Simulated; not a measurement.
Ag: geometry relaxation

System: Ag (2 atoms in the cell).
Method: DFT, PBEsol, PAW with the program's default frozen-core files, scalar-relativistic, no spin polarisation.

Its volume is 0.78 times that of the source entry. It belongs to a series of runs on one base structure; here: shape and atoms relaxed at 0.78 of the volume. Figures and captions count atoms from 1; the log counts them from 0 in places.

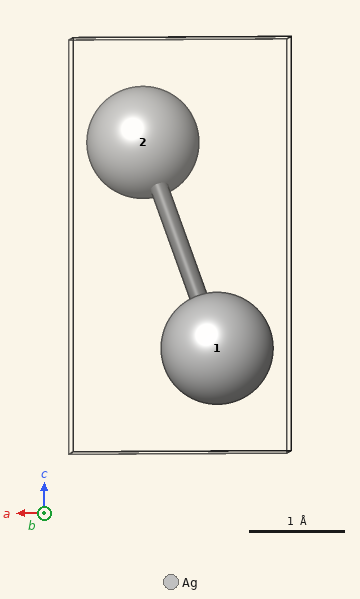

Fig. 1: The starting structure (ball-and-stick view of the cell of the calculation, seen at an oblique angle; atoms are numbered from 1 in the order of the input). An atom can appear more than once, as a periodic image. Near neighbours in the periodic cell (some may lie outside the picture): Ag has 12 Ag at 2.62 to 2.66 Å.

The input:
```yaml
crystal:
  lattice:
    - [2.6241913983, 0.0, 0.0]
    - [-1.3120956992, 2.2726164153, 0.0]
    - [0.0, 0.0, 4.3606191663]
  atoms:
    - { symbol: Ag, position: [0.3333333333, 0.6666666667, 0.25] }
    - { symbol: Ag, position: [0.6666666667, 0.3333333333, 0.75] }
kpoints:
  mp_grid: { grid: [15, 15, 8] }
scf:
  occupations: { method: fermi_dirac, width: 0.05 }
hamiltonian:
  xc: pbesol
  pseudopotentials: { kind: paw }
output:
  forces: true
  stress: true
relax:
  f_tol: 0.005
  max_steps: 30
  cell: { stress_tol: 0.13, fix: [volume] }
```

Run on 1 thread of Arm Neoverse V1, 112 GiB of memory available, shared host.

Run as:
```bash
dft run input.yaml --threads 1 --pin off --max-ram 2048MiB --backend cpu --events-out ev --progress --plain --runs-dir out
```

Log:
```
Engine: dft, aarch64-unknown-linux-gnu
Pseudopotentials: kind: paw
Pseudopotential: Ag, paw, valence charge 19, recommended cutoff 420 eV (normal), Ag.paw
Functional definition: PBEsol
  exchange = pbesol_x
  correlation = pbesol_c
Crystal: 2 atoms, lattice volume = 26.006 Å³
Basis set: ecut = 420 eV, 537 PW (Γ), exchange–correlation on 36×36×60 points (8 copies of the dense FFT grid, shifted against one another)
Bands: 23, of which v1, the nominal top of the filled ones, is band 19 counted from 1 (18 counted from 0)
Symmetry: 24 space group operations
Space group: P63/mmc (ITA 194), of the structure as read, at distance tolerance 3.0e-5 Å
k-points: 135 of 1800
Non-local potential: Ag, projectors of the file, l = 0: 3, l = 1: 2, l = 2: 2, l = 3: 1
PAW form: soft (Blöchl's): semilocal exchange-correlation on the pseudo side does not see the compensation charge
PAW frozen core: Ag, regenerated for the run's functional, and the local potential with it (the file was generated under x = pbe(κ = 0.804, μ = 0.2195149727645171), c = pbe(β = 0.06672455060314922))
PAW one-centre angular grid: Ag, 590 points (default); XC on 64 Gauss nodes
Initial density: superposition of atomic densities (neutral atoms: chi_scale 0, normalization atom), corrected by the library's trained network
Initial wavefunctions: pseudopotential atomic-orbital guess
Functional: x = pbesol(κ = 0.804, μ = 0.12345679012345678), c = pbesol(β = 0.046)
SCF iter   1: F=—  HF=-15043.465548 eV  |F-HF|=—  |Δ(HF+E_count)|=         —  Δρ=1.26e-2  dr2=3.45e-2  ethr=1.77e-3  ⟨swp⟩=4.3  Hψ=11559  notcnv=0
preconditioner: auto → Kerker (q_TF=auto, 2.906 Å⁻¹)  [metal: Δε(μ)=0.037 eV  Ē_g=13.816 eV  σ=0.050 eV  W_gap=0.18  n_scr=10 (ndim 8)  ℏωp=34.2 eV  f_vac=0.000  D(μ)=0.53/eV (n_scr^D=2)]
SCF iter   2: F=—  HF=-15043.455548 eV  |F-HF|=—  |Δ(HF+E_count)|=   1.00e-2  Δρ=3.94e-3  dr2=3.26e-3  ethr=9.07e-5  ⟨swp⟩=2.9  Hψ=6180  notcnv=0  defer=17
SCF iter   3: F=—  HF=-15043.454569 eV  |F-HF|=—  |Δ(HF+E_count)|=   9.78e-4  Δρ=1.29e-3  dr2=1.78e-4  ethr=8.58e-6  ⟨swp⟩=2.1  Hψ=4213  notcnv=0  defer=17
SCF iter   4: F=—  HF=-15043.454565 eV  |F-HF|=—  |Δ(HF+E_count)|=   4.72e-6  Δρ=1.51e-4  dr2=2.82e-6  ethr=4.68e-7  ⟨swp⟩=2.3  Hψ=5060  notcnv=0  defer=17
SCF iter   5: F=—  HF=-15043.454563 eV  |F-HF|=—  |Δ(HF+E_count)|=   2.05e-6  Δρ=3.05e-5  dr2=2.31e-7  ethr=7.42e-9  ⟨swp⟩=2.7  Hψ=5841  notcnv=0  defer=17
SCF iter   6: F=-15043.454563 eV  HF=-15043.454563 eV  |F-HF|=1.56e-9  |Δ(HF+E_count)|=   3.43e-8  Δρ=5.44e-6  dr2=6.12e-9  ethr=2.63e-10  ⟨swp⟩=4.0  Hψ=9904  notcnv=0
SCF 1 converged in 6 iterations: F = -15043.454563 eV  dr2 = 6.12e-9
  greatest PAW one-centre occupation: 1.001 electrons in one spin orbital (limit 2), on the Ag atom at site 1 (counted from 0), in its partial waves of l = 0
relax step   1: F+E_penalty+E_count = -15043.45456265 eV  Δ(F+E_penalty+E_count) = +0.000e0 eV  max|allowed force component| = 1.503e-17 eV/Å  Δτ_max = 0.0000 Å  P = +59.213 GPa  Ω = 26.006 Å³  fix = [volume]  reactions: volume +59.213 GPa  (6 SCF iters, dr2 threshold 1.00e-7 eV, accepted)
Initial density: handed on by an earlier stage of this run
Initial wavefunctions: those handed on with the density
iter 1 solved again at ethr=5.00e-8 eV; its pass at ethr=3.10e-3 eV (dr2=1.90e-5 eV) is discarded
SCF iter   1: F=—  HF=-15043.455901 eV  |F-HF|=—  |Δ(HF+E_count)|=         —  Δρ=4.01e-4  dr2=1.55e-5  ethr=5.00e-8  ⟨swp⟩=2.4  Hψ=17624  notcnv=0
preconditioner: auto → Kerker (q_TF=auto, 2.906 Å⁻¹)  [metal: Δε(μ)=0.049 eV  Ē_g=13.873 eV  σ=0.050 eV  W_gap=0.24  n_scr=10 (ndim 8)  ℏωp=34.2 eV  f_vac=0.000  D(μ)=0.54/eV (n_scr^D=2)]
SCF iter   2: F=—  HF=-15043.455896 eV  |F-HF|=—  |Δ(HF+E_count)|=   5.05e-6  Δρ=2.31e-4  dr2=4.92e-6  ethr=4.08e-8  ⟨swp⟩=1.0  Hψ=3105  notcnv=0
SCF iter   3: F=-15043.455896 eV  HF=-15043.455896 eV  |F-HF|=1.14e-9  |Δ(HF+E_count)|=   1.96e-7  Δρ=2.70e-5  dr2=8.96e-8  ethr=5.26e-10  ⟨swp⟩=2.5  Hψ=11800  notcnv=0
SCF 2 converged in 3 iterations: F = -15043.455896 eV  dr2 = 8.96e-8
relax step   2: F+E_penalty+E_count = -15043.45589553 eV  Δ(F+E_penalty+E_count) = -1.333e-3 eV  max|allowed force component| = 2.776e-17 eV/Å  Δτ_max = 0.0000 Å  P = +59.102 GPa  Ω = 26.006 Å³  energy of the carried Pulay correction = -3.210e-6 eV  fix = [volume]  reactions: volume +59.102 GPa  (3 SCF iters, dr2 threshold 2.00e-7 eV, accepted)
Initial wavefunctions: pseudopotential atomic-orbital guess (no wavefunctions were taken with the density)
iter 1 solved again at ethr=9.45e-10 eV; its pass at ethr=3.10e-3 eV (dr2=3.59e-7 eV) is discarded
SCF iter   1: F=—  HF=-15043.455901 eV  |F-HF|=—  |Δ(HF+E_count)|=         —  Δρ=3.04e-5  dr2=1.04e-7  ethr=9.45e-10  ⟨swp⟩=3.7  Hψ=21296  notcnv=0
SCF iter   2: F=—  HF=-15043.455898 eV  |F-HF|=—  |Δ(HF+E_count)|=   3.77e-6  Δρ=1.83e-5  dr2=3.89e-8  ethr=2.73e-10  ⟨swp⟩=1.0  Hψ=3105  notcnv=0
SCF iter   3: F=—  HF=-15043.455898 eV  |F-HF|=—  |Δ(HF+E_count)|=   3.83e-9  Δρ=2.40e-6  dr2=9.33e-10  ethr=1.02e-10  ⟨swp⟩=2.1  Hψ=5343  notcnv=0
SCF iter   4: F=-15043.455898 eV  HF=-15043.455898 eV  |F-HF|=1.46e-11  |Δ(HF+E_count)|=  3.27e-11  Δρ=8.57e-7  dr2=9.73e-11  ethr=1.00e-12  ⟨swp⟩=4.0  Hψ=10233  notcnv=0
SCF 3 converged in 4 iterations: F = -15043.455898 eV  dr2 = 9.73e-11
relax step   3: F+E_penalty+E_count = -15043.45589753 eV  Δ(F+E_penalty+E_count) = -1.997e-6 eV  max|allowed force component| = 2.776e-17 eV/Å  Δτ_max = 0.0000 Å  P = +59.102 GPa  Ω = 26.006 Å³  fix = [volume]  reactions: volume +59.102 GPa  stress off target by 8.95e-2 GPa on what of the cell is left free  SCF on the basis re-selected at this cell (its energy is not comparable with the rows above)  (4 SCF iters)
```

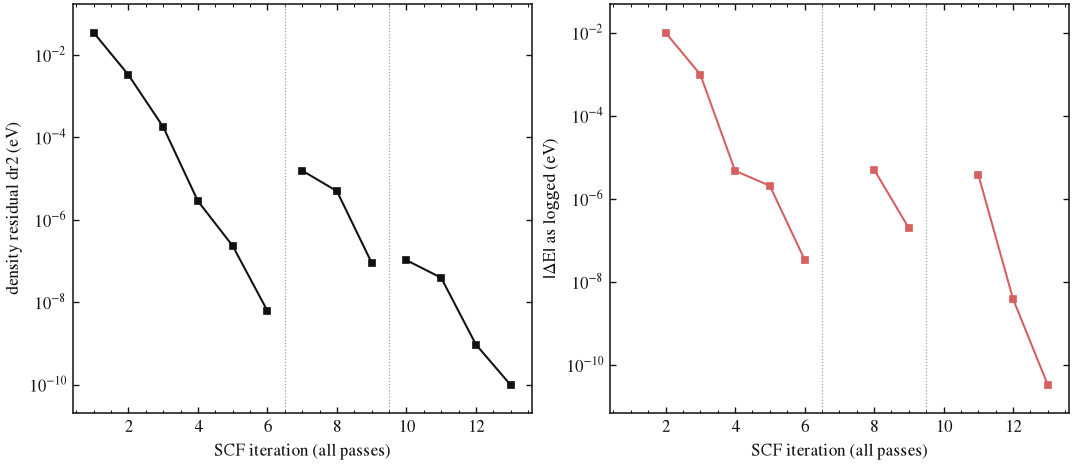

Fig. 2: Convergence of the self-consistent field: density residual dr2 and size of the energy change against the SCF iteration. The dotted lines part the SCF passes of the relaxation: geometry steps, rejected trials and re-solves on a re-selected basis. The passes take 6, 3 and 4 iterations.

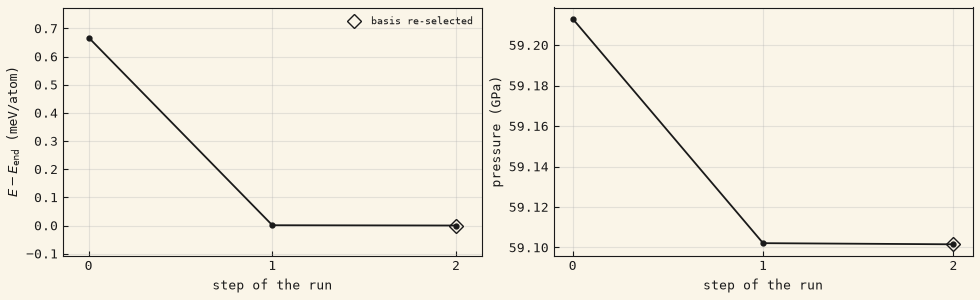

Fig. 3: Progress of the relaxation, step by step (the first geometry is step 0 here and step 1 in the log).

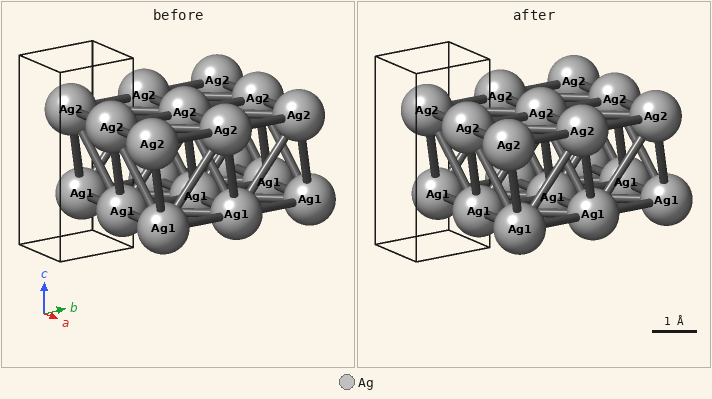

Fig. 4: Before (left) and after (right) the relaxation, at one scale (ball-and-stick view of the cell of the calculation, repeated 3 × 3 × 1, seen slightly off an axis). After 1 geometry step the energy has fallen by 0.7 meV per atom. All forces vanish by symmetry, so only the cell relaxes. Pressure: 59.21 GPa at the start and 59.10 GPa at the end. No atom moves by more than 0.005 Å relative to the cell. The drawn cell changes at constant volume: a = b 2.624 → 2.632 Å (+0.3 %), c 4.361 → 4.335 Å (−0.6 %). Distances before and after: Ag1–Ag2 2.655 → 2.647 Å, Ag1–Ag1 2.624 → 2.632 Å. The space group stays P6_3/mmc (No. 194). A last SCF at the same geometry on a re-selected plane-wave basis shifts the energy by next to nothing (0.0 meV per atom). (Atoms are counted from 1 in the order of the input.)

```
basis re-selected at this cell: Δ(F+E_penalty+E_count) = -1.997e-6 eV, ΔP = -0.001 GPa vs the last step (what re-selecting the basis moved, of the pressure what is left beyond the Pulay correction that the steps carried, after the strain that the cell walked since its last selection, with what the two solves' SCF thresholds leave and, on support functions, any second-order correction that the steps lacked; it is no measure of the basis error at this ecutwfc). This SCF's stress stands 8.95e-2 GPa from its target on what of the cell is left free (relax.cell.stress_tol is 1.30e-1 GPa) and its largest allowed force component is 2.78e-17 eV/Å (relax.f_tol is 5.00e-3 eV/Å): within both
SCF converged after 4 iterations
Free energy (F): -15043.455898 eV
Harris-Foulkes:  -15043.455898 eV  (|F-HF|=1.46e-11)
Internal energy: -15043.451745 eV  (E = F + TS)
E sigma→0 (E₀):  -15043.453821 eV
Entropy (-TS):   -0.004153 eV (-2.076 meV/atom)
Fermi energy:    24.558246 eV
--- Per-component energies (eV) ---
  E_band       = -238.497253
  E_kinetic    = 1066.642602
  E_local      = -3524.944830  (includes V_loc(G=0)·N_el)
  E_nonlocal   = 163.529395
  E_hartree    = 1676.947251
  E_xc         = -373.318888
  E_vxc        = -476.745921  (∫ρ·V_xc dr)
  E_paw        = -7668.380282  (= ΣΔE_a)
  E_vpaw       = -820.873632  (= ΣTr[D̂ρ^β])
  E_aug_tail   = 0.000621  (compensation charges beyond the density's cutoff)
  E_ewald      = -6384.573091
  E_core_change = 0.645478  (= ΣΔE_core)
  E_smearing   = -0.004153  (= −TS)
  E_closure    = -0.000000  (closes the sum)
  Σ components = -15043.455898   (vs F -15043.455898, Δ=0.00e0)
--- Forces (eV/Å), atoms counted from 1 ---
  atom   1  Ag    -0.00000000     0.00000000     0.00000000
  atom   2  Ag     0.00000000    -0.00000000     0.00000000
  max |Σ_I F_I| component: 0.00e0 eV/Å
--- Stress (GPa, compression-positive) ---
       59.056841       0.000000       0.000000
        0.000000      59.056841      -0.000000
       -0.000000      -0.000000      59.191040
  P = ⅓ Tr σ = 59.1016 GPa (591.016 kbar)
--- Relaxed structure (2 steps of the walk, 2 accepted, 1 SCFs on fresh bases) ---
  F+E_penalty+E_count = -15043.45589753 eV   max|allowed force component| = 2.776e-17 eV/Å   (the final SCF, on the basis selected at the relaxed cell)
  cell:  # Å, volume = 26.0058 Å³
    - [2.631834297005172, 2.8951619728038743e-11, 0.0]
    - [-1.3159171485276588, 2.2792353597431623, 0.0]
    - [0.0, 0.0, 4.335329292680354]
  atoms:
    - { symbol: Ag, position: [0.33333333333333337, 0.6666666666666667, 0.25] }
    - { symbol: Ag, position: [0.6666666666666667, 0.3333333333333334, 0.75] }
```

Trajectory as extended XYZ (Å, eV, eV/Å), 3 frames, from step=1 to step=3:
```
2
Lattice="2.6242 0.0000 0.0000 -1.3121 2.2726 0.0000 0.0000 0.0000 4.3606" Properties=species:S:1:pos:R:3:forces:R:3 step=1 energy=-15043.45456 pressure_GPa=59.21
Ag    0.0000    1.5151    1.0902    0.0000   0.0000   0.0000
Ag    1.3121    0.7575    3.2705    0.0000   0.0000   0.0000
2
Lattice="2.6318 0.0000 0.0000 -1.3159 2.2792 0.0000 0.0000 0.0000 4.3353" Properties=species:S:1:pos:R:3:forces:R:3 step=2 energy=-15043.45590 pressure_GPa=59.10
Ag    0.0000    1.5195    1.0838    0.0000   0.0000   0.0000
Ag    1.3159    0.7597    3.2515    0.0000   0.0000   0.0000
2
Lattice="2.6318 0.0000 0.0000 -1.3159 2.2792 0.0000 0.0000 0.0000 4.3353" Properties=species:S:1:pos:R:3:forces:R:3 step=3 energy=-15043.45590 pressure_GPa=59.10
Ag    0.0000    1.5195    1.0838    0.0000   0.0000   0.0000
Ag    1.3159    0.7597    3.2515    0.0000   0.0000   0.0000
```

Results in brief:

```csv
quantity,value
outcome,converged
space group (tolerance 0.01 Å),P6₃/mmc (194)
electrons treated,38
free energy,−15043.4559 eV
Fermi energy,24.558 eV
pressure,59.10 GPa
final volume,26.01 Å³
largest force (length of the vector) at the end,under 0.001 eV/Å
final cell,"a = 2.632 Å, b = 2.632 Å, c = 4.335 Å, α = 90.00°, β = 90.00°, γ = 120.00°"
wall time,9.3 s
peak memory,0.34 GiB
```

Remarks:

The cell is under a pressure of 59 GPa at this level, so it is not at its equilibrium volume.
